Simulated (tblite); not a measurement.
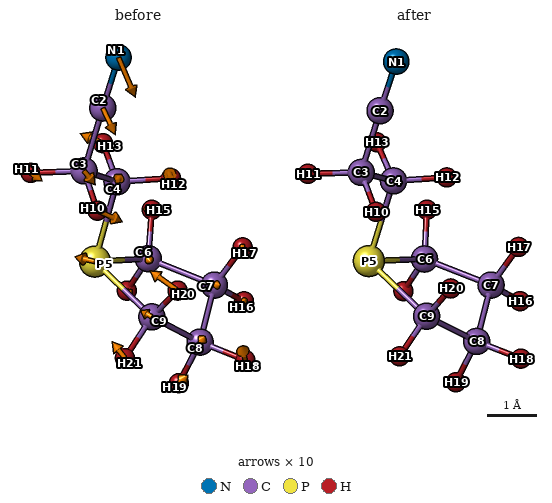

The structure of C₇H₁₂NP before (left) and after (right) a relaxation, at one scale. The orange arrows give the displacements, 10 times their true length.

The picture is a ball-and-stick view, seen from a free direction.

Level of theory: GFN2-xTB geometry optimisation, gas phase in tblite 0.8.0. 

### Summarise the run.

The N atom moves most after the best rigid fit: 0.092 Å. By element the largest moves are N 0.092 Å, H 0.073 Å, C 0.063 Å, P 0.050 Å. Near-neighbour distances that change, for instance: C–N 1.176 → 1.143 Å, C–P 1.853 → 1.872 Å, C–H 1.111 → 1.094 Å, C–C 1.452 → 1.439 Å. Among the angles between lasting bonds that change: P–C–C 105.3° → 107.6°, C–C–P 112.5° → 110.2°, H–C–H 106.2° → 108.3°. The energy falls by 12.0 kJ/mol in 54 geometry steps. The run took 0.33 s on 1 thread of Intel(R) Xeon(R) 6975P-C (shared host).
